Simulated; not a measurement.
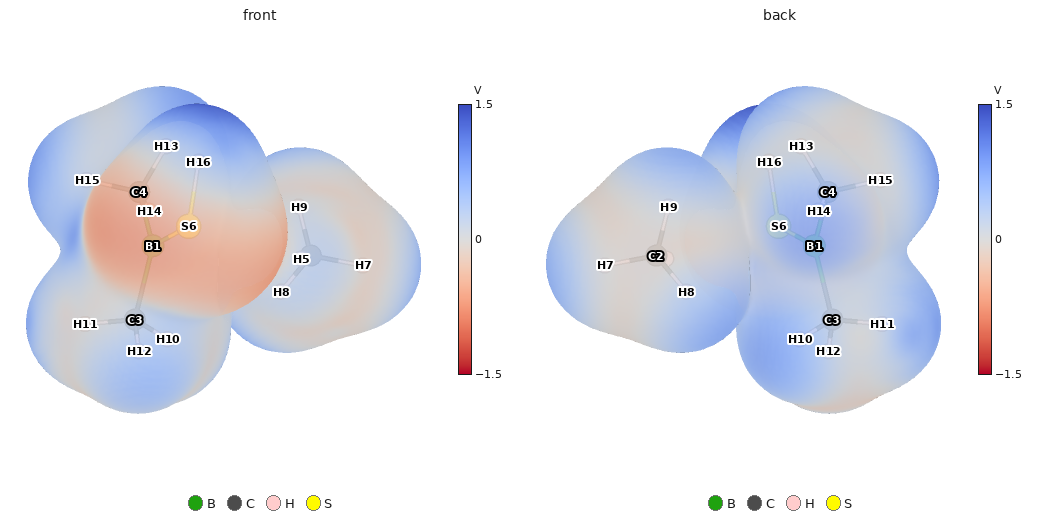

Figure. C2H7BS···CH4. The molecular electrostatic potential painted on the density surface at 0.002 e/bohr³, seen from the front and from behind; red is negative and blue positive.

The product side of a reaction path; geometry: PBE0-D4/def2-TZVP.

These are results of an electronic-structure code, RKS PBE0-D4/def2-TZVPP, not measurements.

```xyz
16

B    -0.0522   -1.1317   -0.4065
C    -0.0802    2.5268    0.1647
C    -1.4403   -1.3700    0.2824
C     1.2660   -1.0171    0.4317
H    -0.3572    1.9585   -0.7229
S    -0.0580   -1.0256   -2.2004
H    -0.3102    3.5806    0.0090
H    -0.6398    2.1586    1.0245
H     0.9874    2.4117    0.3512
H    -1.7116   -0.4664    0.8419
H    -1.3708   -2.1698    1.0272
H    -2.2631   -1.5984   -0.3971
H     2.1089   -0.5645   -0.0934
H     1.1006   -0.4723    1.3659
H     1.5712   -2.0302    0.7248
H     1.2495   -0.7901   -2.4028
```

Which sites attract a positive test charge, and which a negative one?

A positive charge is drawn to the negative regions and a negative charge to the positive ones. The most negative region (about −0.7 V) lies over S6, the most positive (about +1.3 V) over H16.

The PBE0-D4/def2-TZVPP run behind this (16 atoms in its input) needed 2.3 s on 8 threads of Arm Neoverse V2. Launch command: `dft run in.yaml --threads 8 --pin off --events-out ev --progress --plain --max-ram 19148MiB`. The host was shared, and the program was a development build.
